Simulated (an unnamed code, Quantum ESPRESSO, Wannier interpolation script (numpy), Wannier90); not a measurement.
# 1T CrSeTe monolayer: anomalous Hall and Nernst conductivities from Wannier functions, part 4 of 4

How large a transverse current does the Berry curvature of 1T CrSeTe monolayer drive, and how does it follow the filling?

Quantum ESPRESSO and Wannier90; PBE with U = 1.75 eV on Cr, plane waves, spinors with spin–orbit coupling; Wannier interpolation.

So far. Step 11 (Interpolation on dense meshes): On the meshes from coarse to fine the spin Hall component z:xy at 300 K reads 0.231, 0.234 and 0.233 (hbar/e) e²/h. The last step changes it by under 1 %, so at the Fermi energy the sum has settled for this model.

### 12. Spin Hall conductivity by postw90

Level of this step: PBE+U plane-wave DFT on spinors with spin-orbit coupling, PseudoDojo norm-conserving fully relativistic potentials; Wannier interpolation, rigid bands, intrinsic parts; majority spin along the axis (Wannier90).

postw90 gives one component by its own formula, as a check of size and sign.

Input file w.win:

```
(the same file with)
berry = true
berry_task = shc
shc_method = qiao
berry_kmesh = 50 50 1
shc_alpha = 1
shc_beta = 2
shc_gamma = 3
kubo_adpt_smr = false
kubo_smr_fixed_en_width = 0.1
fermi_energy_min = -0.2060
fermi_energy_max = 1.7940
fermi_energy_step = 0.1
```

Started as:

```console
$ OMP_NUM_THREADS=1 mpirun -n 4 postw90.x w > shc.out
```

The program printed:

```text
[excerpt: banners, tables of k-points and intermediate centres left out]
                                    SYSTEM
                                    ------
                              Lattice Vectors (Ang)
                    a_1     3.557534   0.000000   0.000000
                    a_2    -1.778767   3.080915   0.000000
                    a_3     0.000000   0.000000  16.080000
                   Unit Cell Volume:     176.24416  (Ang^3)
                        Reciprocal-Space Vectors (Ang^-1)
                    b_1     1.766163   1.019695  -0.000000
                    b_2     0.000000   2.039390   0.000000
                    b_3     0.000000  -0.000000   0.390745
 *----------------------------------------------------------------------------*
 |   Site       Fractional Coordinate          Cartesian Coordinate (Ang)     |
 +----------------------------------------------------------------------------+
 | cr   1   0.00000   0.00000   0.51148   |    0.00000   0.00000   8.22461    |
 | se   1   0.33333   0.66667   0.59764   |   -0.00000   2.05394   9.61000    |
 | te   1   0.66667   0.33333   0.39088   |    1.77877   1.02697   6.28539    |
 *----------------------------------------------------------------------------*
 *-------------------------------- POSTW90 -----------------------------------*
 |  Number of Wannier Functions               :                28             |
 |  Number of electrons per state             :                 1             |
 |  Scissor shift applied to conduction bands :             0.000             |
 |  Number of valence bands                   :       not defined             |
 |  Fermi energy     :      21 steps from   -0.206 to    1.794 eV             |
 |  Output verbosity (1=low, 5=high)          :                 1             |
[... cut ...]
 +----------------------------------------------------------------------------+
 | Completeness relation is fully satisfied [Eq. (B1), PRB 56, 12847 (1997)]  |
 +----------------------------------------------------------------------------+
 |                  b_k Vectors (Ang^-1) and Weights (Ang^2)                  |
 |                  ----------------------------------------                  |
 |            No.         b_k(x)      b_k(y)      b_k(z)        w_b           |
 |            ---        --------------------------------     --------        |
 +----------------------------------------------------------------------------+
 |                           b_k Directions (Ang^-1)                          |
 |                           -----------------------                          |
 |            No.           x           y           z                         |
 |            ---        --------------------------------                     |
 +----------------------------------------------------------------------------+
 Reading restart information from file w.chk :
 written on   at 22:29:11 ... done
 Reading overlaps from w.mmn in get_AA_R
 Reading spin matrices from w.spn in get_SS_R : Created
 Reading spin matrices from w.spn in get_SHC_R : Created
 Reading overlaps from w.mmn in get_SHC_R
 Properties calculated in module  b e r r y
   * Spin Hall Conductivity
     Qiao's SHC (Phys.Rev.B 98.214402)
     Fermi energy scan
 Calculation started
 Interpolation grid: 50 50 1
 Using fixed smearing
       fixed smearing width    0.100 eV
 Output data files related to Spin Hall conductivity:
   * w-shc-fermiscan.dat
 All done: postw90 exiting
```

T = 0 K, mesh [50, 50, 1]. Spin Hall conductivity, z:xy against shift of the Fermi energy, zero at the Fermi energy typed for the model:

```
shift of the Fermi energy (eV)  spin Hall conductivity, z:xy ((hbar/e) e²/h)
                        -1.000                                          0.31
                        -0.900                                         0.339
                        -0.800                                         0.462
                        -0.700                                         0.601
                        -0.600                                         0.636
                        -0.500                                         0.537
                        -0.400                                          0.39
                        -0.300                                         0.298
                        -0.200                                         0.246
                        -0.100                                         0.228
                         0.000                                         0.217
                         0.100                                          0.23
                         0.200                                         0.247
                         0.300                                         0.244
                         0.400                                         0.266
                         0.500                                         0.278
                         0.600                                         0.279
                         0.700                                         0.276
                         0.800                                         0.276
                         0.900                                         0.282
                         1.000                                         0.291
```

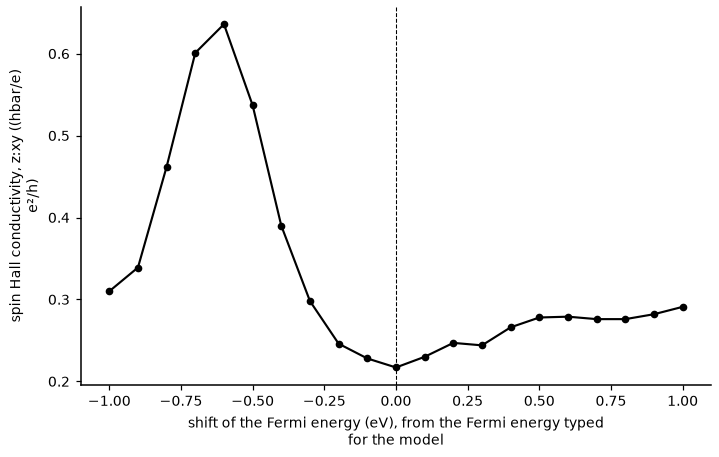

Spin Hall conductivity, z:xy against shift of the Fermi energy.

The scan is centred on the Fermi energy typed for the model. At zero temperature and on this coarse mesh it is a rough check: at zero shift it gives 0.217 against 0.233 from the script's dense sum, whose Fermi energy is moved by +59 meV.

### 13. By hand

The log gives 46.4 S/cm for a cell 16.08 Å high. A sheet's conductance is that value times the height: 46.4 S/cm × 16.08×10⁻⁸ cm = 0.746×10⁻⁵ S. One quantum is e²/h = 3.874×10⁻⁵ S, so the sheet carries 0.193 e²/h, whatever the vacuum.

### 14. Results

* state: ferromagnetic
* anomalous Hall conductivity at 300 K, σ_xy: 0.193 e²/h
* anomalous Nernst conductivity at 300 K, α_xy: 0.005 nA/K
* spin Hall conductivity z:xy (spin:current,field) at 300 K: 0.233 (hbar/e) e²/h
* Wannier functions: 28, miss along the path 10 meV r.m.s. near the Fermi energy

In words: At 300 K the intrinsic Hall conductivity of the sheet is 0.193 e²/h. The spin Hall conductivity z:xy is 0.233 (hbar/e) e²/h. Within ±1.0 eV this spin Hall component is largest in size, about 0.69, with the Fermi energy shifted by -0.70 eV; away from zero shift the mesh wasn't checked. A shift of the Fermi energy by ±0.1 eV moves the largest component between 0.193 and 0.207 e²/h. The curvature on the map reaches about 9.8 Å². In the results only the spin Hall component with the spin along the moments is given; where spin–orbit splittings are small, it also hangs on the damping of close pairs (0.02 eV here). Only the intrinsic part is computed; wherever there are carriers, scattering adds side-jump and skew parts of either sign. The typed magnetic state was kept; it was not shown to be the lowest, and a real sample may order otherwise.

[Logs and program files are shortened in this print: banners, set-up blocks, solver, clock and traceback lines can be left out without a mark of their own.]

[Logs are printed without paths, hosts, clocks, repeated set-up lines and the standing remarks that a program may print on its own settings, such as how far it seeks lower states.]

[Hosts, paths, dates, database ids (printed as entryN), source tags and the programs' standing remarks are cut or masked in the printed files.]

[Where a cell is said to come from a database of computed structures, the database is the Materials Project.]

[Lattice constants of own cells that a recipe calls measured were typed without a cited source.]

[This study's Quantum ESPRESSO runs used version 7.5.]
